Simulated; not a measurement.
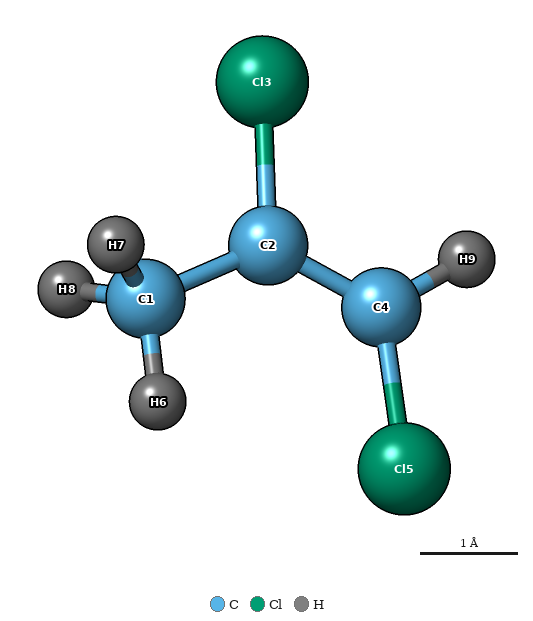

The structure as given in the input (ball-and-stick view, seen at a tilt; atoms are numbered from 1 in the order of the input). Bond lengths as drawn: C–C 1.35 to 1.49 Å, C–Cl 1.74 to 1.76 Å and C–H 1.10 to 1.11 Å.

## Nudged elastic band of C3H4Cl2

C3H4Cl2, computed with RKS PBE/def2-SVP.

It belongs to a series of runs on one base structure; here: band between the two ends. Figures and captions count atoms from 1; the log counts them from 0 in places.

## The input
```yaml
crystal:
  periodic: [false, false, false]
  atoms:
    - { symbol: C, position_ang: [-0.249687, -1.018238, -0.528661] }
    - { symbol: C, position_ang: [0.494954, 0.152376, 0.024394] }
    - { symbol: Cl, position_ang: [2.233924, 0.111103, -0.215477] }
    - { symbol: C, position_ang: [-0.008437, 1.222117, 0.677751] }
    - { symbol: Cl, position_ang: [-1.702678, 1.42651, 1.002264] }
    - { symbol: H, position_ang: [-1.333238, -0.911253, -0.335097] }
    - { symbol: H, position_ang: [-0.083371, -1.105, -1.62247] }
    - { symbol: H, position_ang: [0.109531, -1.962006, -0.068357] }
    - { symbol: H, position_ang: [0.627402, 2.038091, 1.048653] }
basis:
  gaussian: { orbitals: def2-SVP }
hamiltonian:
  xc: pbe
neb:
  order_check: false
  images: 7
  f_tol: 0.05
  max_iterations: 60
  initial_path: idpp
  final_atoms:
    - { symbol: C, position_ang: [-0.25821424, -1.0011247, -0.55615761] }
    - { symbol: C, position_ang: [0.45891619, 0.22152206, -0.08699209] }
    - { symbol: Cl, position_ang: [2.05337559, 0.46319712, -0.78255399] }
    - { symbol: C, position_ang: [0.02959497, 1.14782354, 0.79768968] }
    - { symbol: Cl, position_ang: [-1.51883009, 1.06747114, 1.58101273] }
    - { symbol: H, position_ang: [-0.39243053, -0.97627831, -1.65748781] }
    - { symbol: H, position_ang: [0.32874163, -1.91291618, -0.31992129] }
    - { symbol: H, position_ang: [-1.25021997, -1.07468685, -0.07260948] }
    - { symbol: H, position_ang: [0.63746644, 2.01869217, 1.08001985] }
```

Run on 2 threads of Intel Xeon @ 2.50GHz (Skylake/Cascade Lake), 16 GiB of memory available, shared host.

Command:
```bash
dft run input.yaml --threads 2 --pin off --max-ram 3072MiB --backend cpu --events-out ev --progress --plain --runs-dir out
```

## The program's output
```
Engine: dft, x86_64-unknown-linux-gnu
Functional definition: PBE
  parameter kappa = 0.804
  parameter beta = 0.06672455060314922
  exchange = pbe_x(kappa = kappa, mu = beta*pi^2/3)
  correlation = pbe_c(beta = beta)
1096 factors; their error is unknown
mean field evaluation 1: about -28187.5092 eV, gradient 5.9e1 eV
mean field evaluation 2: about -28171.6237 eV, gradient 9.4e1 eV
mean field evaluation 4: about -28196.2011 eV, gradient 9.9e0 eV
mean field evaluation 8: about -28196.3850 eV, gradient 2.3e-1 eV
mean field evaluation 16: about -28196.3851 eV, gradient 6.2e-5 eV
mean field -28196.38514958 eV, -1036.1980420508 hartree, gradient 6.2e-5 eV, S^2 0.000000; 0 other end points of the search recorded, 0 dependent functions left out
the calculation of the forces begins
reference -28196.38517865 eV, -1036.1980431191 hartree; 28, 28 occupied and 70, 70 virtual orbitals, 1096 factors
1096 factors; their error is unknown
mean field evaluation 32: about -28196.3851 eV, gradient 6.2e-5 eV
mean field -28196.38514948 eV, -1036.1980420473 hartree, gradient 6.2e-5 eV, S^2 0.000000; 0 other end points of the search recorded, 0 dependent functions left out
[... from here on the field's lines of each further geometry are left out, up to the last ...]
NEB iter   1: max|band force component| = 4.942e-1 eV/Å  barrier→ = 0.0915 eV  barrier← = 0.0915 eV  CI = image 4  Δτ_max = 0.0570 Å  (247 SCF iters)
NEB iter   2: max|band force component| = 3.583e-1 eV/Å  barrier→ = 0.0704 eV  barrier← = 0.0704 eV  CI = image 4  Δτ_max = 0.0508 Å  (217 SCF iters)
NEB iter   3: max|band force component| = 1.704e-1 eV/Å  barrier→ = 0.0648 eV  barrier← = 0.0648 eV  CI = image 4  Δτ_max = 0.0213 Å  (216 SCF iters)
NEB iter   4: max|band force component| = 7.068e-2 eV/Å  barrier→ = 0.0645 eV  barrier← = 0.0645 eV  CI = image 4  Δτ_max = 0.0036 Å  (215 SCF iters)
the calculation of the forces begins
reference -28196.37545047 eV, -1036.1976856151 hartree; 28, 28 occupied and 70, 70 virtual orbitals, 1096 factors
1096 factors; their error is unknown
mean field -28196.32074049 eV, -1036.1956750604 hartree, gradient 8.8e-6 eV, S^2 0.000000; 1 other end points of the search recorded, 0 dependent functions left out
the calculation of the forces begins
reference -28196.32077003 eV, -1036.1956761461 hartree; 28, 28 occupied and 70, 70 virtual orbitals, 1096 factors
NEB iter   5: max|band force component| = 3.307e-2 eV/Å  barrier→ = 0.0644 eV  barrier← = 0.0644 eV  CI = image 4  Δτ_max = 0.0000 Å  (379 SCF iters)
```

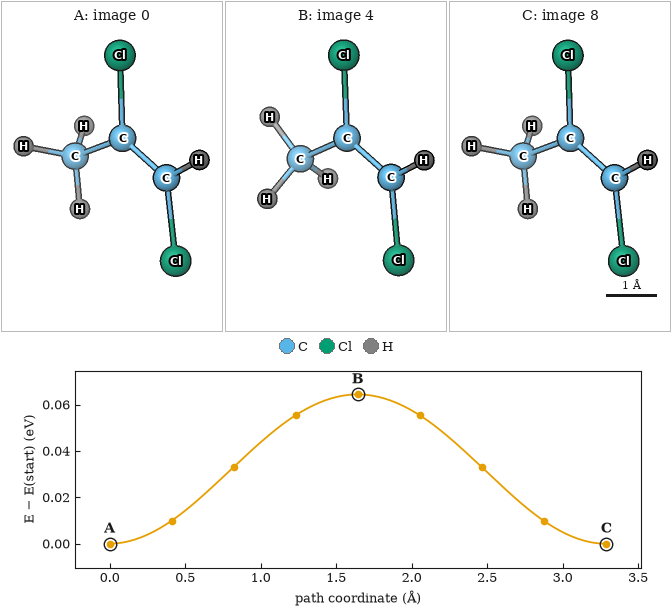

Images of the last band (counted from 0; ball-and-stick, seen at a tilt) above the energy along the path; the line is a cubic interpolation that uses the forces. The highest image is number 4, 0.064 eV above the start and 0.064 eV above the end (the climbing image); start and end have the same energy. The path is 3.29 Å long. The band converged in 5 iterations.

```
Total energy: -28196.32077003 eV, -1036.1956761461 hartree
Atom 0 at    -0.318613    -0.905185    -0.659520 Å, force    -0.003232    -0.001597     0.001877 eV/Å
Atom 1 at     0.450840     0.277426    -0.145565 Å, force     0.000484     0.003635     0.004382 eV/Å
Atom 2 at     1.860438     0.765714    -1.065875 Å, force     0.000342    -0.000058    -0.000153 eV/Å
Atom 3 at     0.153407     0.995286     0.959267 Å, force    -0.004497    -0.003123    -0.002609 eV/Å
Atom 4 at    -1.219596     0.604440     1.948516 Å, force     0.002092     0.000593    -0.000299 eV/Å
Atom 5 at    -1.369553    -0.622627    -0.878222 Å, force     0.001474     0.000518    -0.000242 eV/Å
Atom 6 at     0.140398    -1.306812    -1.580021 Å, force     0.000796    -0.000819    -0.001669 eV/Å
Atom 7 at    -0.352970    -1.710685     0.103456 Å, force     0.000963     0.001105    -0.000786 eV/Å
Atom 8 at     0.744049     1.856142     1.300965 Å, force     0.001577    -0.000254    -0.000501 eV/Å
Dipole moment:    -0.061415    -0.106631    -0.054723 e Å
this run last wrote the band of iteration 5 to [file]
```

## The last band as extended XYZ (Å, eV, eV/Å)
```
9
Properties=species:S:1:pos:R:3:forces:R:3 image=0 energy=-28196.38515
C    -0.2497   -1.0182   -0.5287    0.0067   0.0088   0.0039
C     0.4950    0.1524    0.0244   -0.0077  -0.0129  -0.0057
Cl    2.2339    0.1111   -0.2155    0.0029  -0.0005  -0.0007
C    -0.0084    1.2221    0.6778   -0.0008   0.0029   0.0015
Cl   -1.7027    1.4265    1.0023    0.0014  -0.0005  -0.0005
H    -1.3332   -0.9113   -0.3351   -0.0028   0.0007   0.0007
H    -0.0834   -1.1050   -1.6225    0.0006   0.0013  -0.0004
H     0.1095   -1.9620   -0.0684    0.0012   0.0003   0.0012
H     0.6274    2.0381    1.0487   -0.0014  -0.0001   0.0002
9
Properties=species:S:1:pos:R:3:forces:R:3 image=1 energy=-28196.37522
C    -0.2622   -0.9902   -0.5704   -0.0069  -0.0078  -0.0006
C     0.4888    0.1828   -0.0301    0.0214   0.0044   0.0041
Cl    2.1920    0.2463   -0.4528   -0.0028  -0.0095   0.0111
C     0.0154    1.1735    0.7565   -0.0192   0.0028   0.0003
Cl   -1.6366    1.2459    1.2896   -0.0005   0.0118  -0.0113
H    -1.3521   -0.8271   -0.4727   -0.0004  -0.0085   0.0203
H    -0.0089   -1.1589   -1.6358   -0.0141   0.0147  -0.0081
H     0.0051   -1.9160   -0.0176    0.0187  -0.0074  -0.0138
H     0.6470    1.9975    1.1163    0.0037  -0.0004  -0.0019
9
Properties=species:S:1:pos:R:3:forces:R:3 image=2 energy=-28196.35203
C    -0.2782   -0.9606   -0.6063   -0.0109  -0.0117   0.0032
C     0.4817    0.2154   -0.0773    0.0328   0.0072  -0.0002
Cl    2.1206    0.4049   -0.6764   -0.0022  -0.0146   0.0155
C     0.0515    1.1183    0.8303   -0.0273   0.0034   0.0037
Cl   -1.5317    1.0358    1.5410   -0.0026   0.0171  -0.0132
H    -1.3647   -0.7471   -0.6075   -0.0033  -0.0095   0.0265
H     0.0494   -1.2102   -1.6328   -0.0178   0.0193  -0.0158
H    -0.1112   -1.8571    0.0287    0.0272  -0.0117  -0.0172
H     0.6709    1.9542    1.1833    0.0042   0.0004  -0.0025
9
Properties=species:S:1:pos:R:3:forces:R:3 image=3 energy=-28196.32970
C    -0.2967   -0.9318   -0.6354   -0.0122  -0.0087   0.0061
C     0.4703    0.2476   -0.1157    0.0301   0.0069  -0.0047
Cl    2.0121    0.5809   -0.8826   -0.0012  -0.0108   0.0104
C     0.0978    1.0585    0.8980   -0.0227   0.0008   0.0057
Cl   -1.3925    0.8165    1.7571   -0.0020   0.0117  -0.0090
H    -1.3706   -0.6780   -0.7419   -0.0038  -0.0044   0.0175
H     0.0980   -1.2601   -1.6135   -0.0106   0.0120  -0.0144
H    -0.2318   -1.7872    0.0706    0.0199  -0.0085  -0.0104
H     0.7018    1.9073    1.2464    0.0025   0.0009  -0.0014
9
Properties=species:S:1:pos:R:3:forces:R:3 image=4 energy=-28196.32074
C    -0.3186   -0.9052   -0.6595   -0.0032  -0.0016   0.0019
C     0.4508    0.2774   -0.1456    0.0005   0.0036   0.0044
Cl    1.8604    0.7657   -1.0659    0.0003  -0.0001  -0.0002
C     0.1534    0.9953    0.9593   -0.0045  -0.0031  -0.0026
Cl   -1.2196    0.6044    1.9485    0.0021   0.0006  -0.0003
H    -1.3696   -0.6226   -0.8782    0.0015   0.0005  -0.0002
H     0.1404   -1.3068   -1.5800    0.0008  -0.0008  -0.0017
H    -0.3530   -1.7107    0.1035    0.0010   0.0011  -0.0008
H     0.7440    1.8561    1.3010    0.0016  -0.0003  -0.0005
9
Properties=species:S:1:pos:R:3:forces:R:3 image=5 energy=-28196.32979
C    -0.3447   -0.8806   -0.6817   -0.0148  -0.0061   0.0042
C     0.4180    0.3035   -0.1661    0.0188   0.0190  -0.0162
Cl    1.6697    0.9470   -1.2128   -0.0145   0.0036  -0.0023
C     0.2162    0.9319    1.0121   -0.0113  -0.0112   0.0171
Cl   -1.0119    0.4096    2.1242    0.0133  -0.0045   0.0056
H    -1.3596   -0.5800   -1.0191    0.0076   0.0047  -0.0225
H     0.1792   -1.3470   -1.5350    0.0138  -0.0143   0.0090
H    -0.4778   -1.6338    0.1209   -0.0154   0.0078   0.0064
H     0.7994    1.8030    1.3404    0.0024   0.0010  -0.0014
9
Properties=species:S:1:pos:R:3:forces:R:3 image=6 energy=-28196.35224
C    -0.3764   -0.8555   -0.7011   -0.0145  -0.0081   0.0003
C     0.3754    0.3290   -0.1797    0.0171   0.0243  -0.0160
Cl    1.4555    1.1160   -1.3176   -0.0207   0.0053  -0.0023
C     0.2842    0.8695    1.0546   -0.0099  -0.0153   0.0210
Cl   -0.7720    0.2237    2.2736    0.0194  -0.0064   0.0080
H    -1.3395   -0.5421   -1.1586    0.0122   0.0043  -0.0317
H     0.2092   -1.3813   -1.4782    0.0173  -0.0182   0.0180
H    -0.6085   -1.5568    0.1237   -0.0243   0.0128   0.0061
H     0.8608    1.7512    1.3663    0.0034   0.0013  -0.0033
9
Properties=species:S:1:pos:R:3:forces:R:3 image=7 energy=-28196.37542
C    -0.4141   -0.8278   -0.7168   -0.0079  -0.0071  -0.0012
C     0.3254    0.3573   -0.1874    0.0085   0.0189  -0.0089
Cl    1.2296    1.2753   -1.3805   -0.0145   0.0030  -0.0002
C     0.3563    0.8090    1.0852   -0.0052  -0.0124   0.0141
Cl   -0.5045    0.0354    2.3811    0.0152  -0.0049   0.0037
H    -1.3104   -0.5075   -1.2896    0.0100   0.0017  -0.0220
H     0.2263   -1.4109   -1.4078    0.0104  -0.0115   0.0154
H    -0.7447   -1.4778    0.1151   -0.0186   0.0109   0.0024
H     0.9246    1.7006    1.3839    0.0022   0.0013  -0.0033
9
Properties=species:S:1:pos:R:3:forces:R:3 image=8 energy=-28196.38515
C    -0.3908   -0.8393   -0.7194   -0.0055  -0.0019   0.0046
C     0.3489    0.3363   -0.1715    0.0070   0.0021  -0.0004
Cl    1.4244    1.1353   -1.3070   -0.0005  -0.0002   0.0017
C     0.2879    0.8470    1.0777   -0.0040  -0.0030  -0.0045
Cl   -0.7212    0.1843    2.3267    0.0017  -0.0003  -0.0016
H    -1.0125   -0.5387   -1.5881   -0.0009   0.0017  -0.0001
H     0.3181   -1.6140   -1.0785    0.0022   0.0015   0.0010
H    -1.0436   -1.2793    0.0575    0.0006   0.0003  -0.0005
H     0.8772    1.7220    1.3856   -0.0006  -0.0003  -0.0001
```

## Results in brief

| quantity | value |
| --- | --- |
| outcome | converged |
| highest image above the start | 0.064 eV |
| highest image above the end | 0.064 eV |
| wall time | 81 s (CPU time 2.6 min) |
| peak memory | 0.16 GiB |

Whether the highest image is a saddle point, and of what order, was not checked.
